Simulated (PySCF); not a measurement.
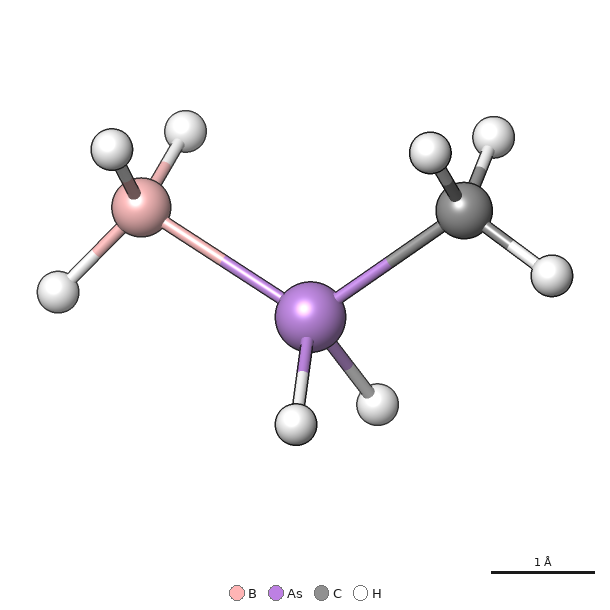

(Drawn from a calculation with PySCF.)

Every bond is drawn as one stick, whatever its order.

### Which formula does it have?

CH₈AsB, 11 atoms: 1 carbon, 8 hydrogen, 1 arsenic and 1 boron.

### How many sets of symmetry-equivalent atoms are there?

8: 1 B, 1 As, 1 C, 2 H, 1 H, 2 H, 1 H, 2 H.

### Give the symmetry (Schoenflies symbol).

Cs.

### Give a SMILES string for it.

[BH3-][AsH2+]C

Cost: the PBE0-D3(BJ)/def2-SVP geometry optimisation behind this (11 atoms in its input) needed 15 s of wall time on one thread (processor not recorded).
